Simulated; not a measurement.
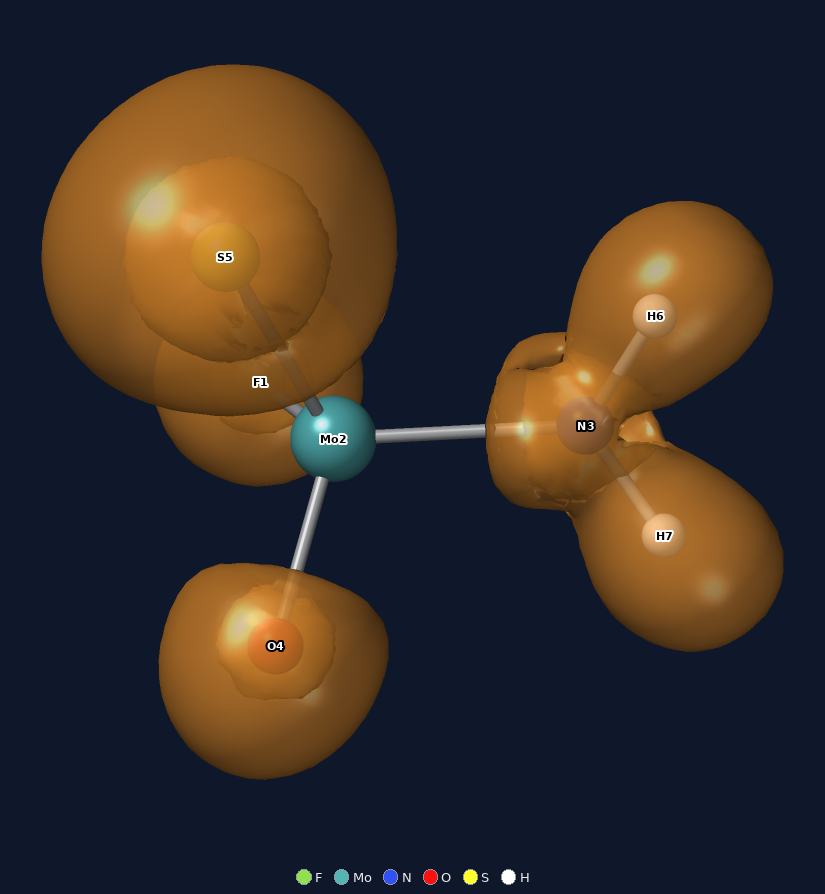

The picture shows: FH₂MoNOS (SMILES [NH2][Mo](=[O])([F])=[S]). Isosurface of the ELF at 0.75 (orange), seen at a tilt. Only the valence region is drawn (cores and ρ < 0.01 e/Å³ removed).

Geometry: PBE0-D4/def2-SVP; core potentials replace the inner electrons of Mo.

The calculation used isolated molecule in a Gaussian basis; Kohn-Sham density functional theory, functional PBE0.

```xyz
7

F    -0.5482   -2.1123   -0.5375
Mo    0.3640   -0.5109   -0.3928
N    -0.7016    0.7742    0.5187
O     0.6987    0.1108   -1.9006
S     2.1427   -0.7774    0.7187
H    -0.6817    0.9436    1.5215
H    -1.2128    1.5040    0.0265
```

Identify the bonds, lone pairs and shells in this picture.

At this value the surface marks out one ring or bowl of non-bonding electrons around S, one region wrapped around F (its valence shell), one region wrapped around O (its valence shell) and one joined region spread over several atoms (H, N), in which their bonds and any lone pairs are merged.

Values along some short contacts:
Mo–O (1.66 Å): the ELF peaks at about 0.80 in the valence shell of O, 0.5 Å from its nucleus, and drops to about 0.40 between the two atoms. Mo–F (1.85 Å): the ELF peaks at about 0.80 in the valence shell of F, 0.5 Å from its nucleus, and drops to about 0.25 between the two atoms.

Timing: the run behind this (7 atoms in its input) took 8.7 s on 2 threads of Arm Neoverse V1. Launch command: `dft run input.yaml --threads 2 --pin off --max-ram 5220MiB --events-out events.jsonl --progress --plain --runs-dir runs`. The host was shared, and the program was a development build.
